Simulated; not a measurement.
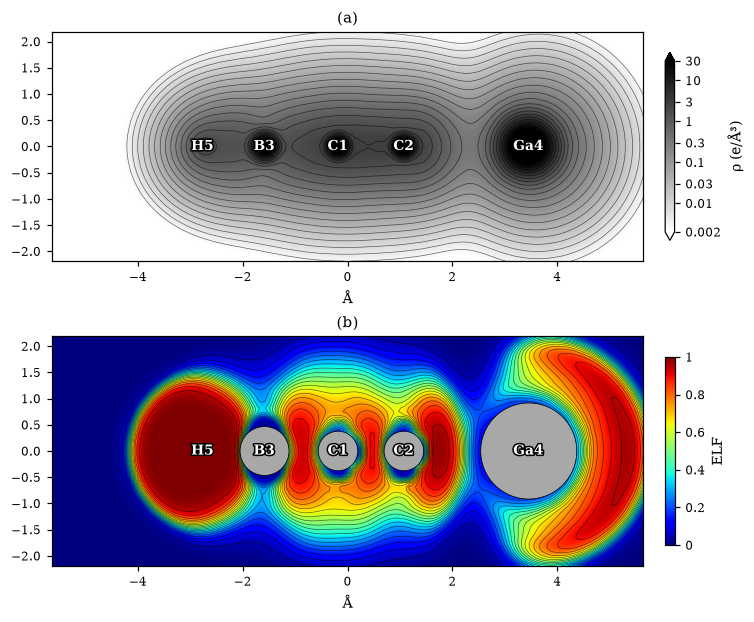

C2HBGa (charge +1). (a) electron density; (b) electron localisation function on a plane that holds the molecular axis. Grey discs cover the atomic cores in the ELF map.

Geometry: B3LYP-D3(BJ)/def2-SVP.

Method: isolated molecule in a Gaussian basis; Kohn-Sham density functional theory, functional PBE0.

```xyz
5

C     0.0000    0.0000   -0.1819
C     0.0000    0.0000    1.0741
B     0.0000    0.0000   -1.5835
Ga    0.0000    0.0000    3.4562
H     0.0000    0.0000   -2.7650
```

Read the bonding off the picture.

The plane passes through C, B, Ga and H nuclei. C–C (1.26 Å): ρ at the midpoint is about 2.7 e/Å³; the ELF peaks at about 0.90 between the atoms; a short, multiple covalent bond. C–B (1.40 Å): ρ at the midpoint is about 1.8 e/Å³; the ELF peaks at about 0.95 between the atoms (localised, covalent bonding). C–Ga (2.38 Å): ρ at the midpoint is about 0.35 e/Å³; the ELF peaks at about 1 in the valence shell of C, 0.6 Å from its nucleus, and is about 0.50 at the midpoint. B–H (1.18 Å): ρ at the midpoint is about 1.5 e/Å³; the ELF peaks at about 1 between the atoms; an ordinary covalent bond to hydrogen.

Run time: the run behind this (5 atoms in its input) needed 27 s on one thread of Intel Xeon at 2.5 GHz (Skylake/Cascade Lake). The command was `dft run input.yaml --threads 1 --pin off --max-ram 2610MiB --events-out events.jsonl --progress --plain --runs-dir runs`. The host was shared, so the time is rough. The program was a development build.
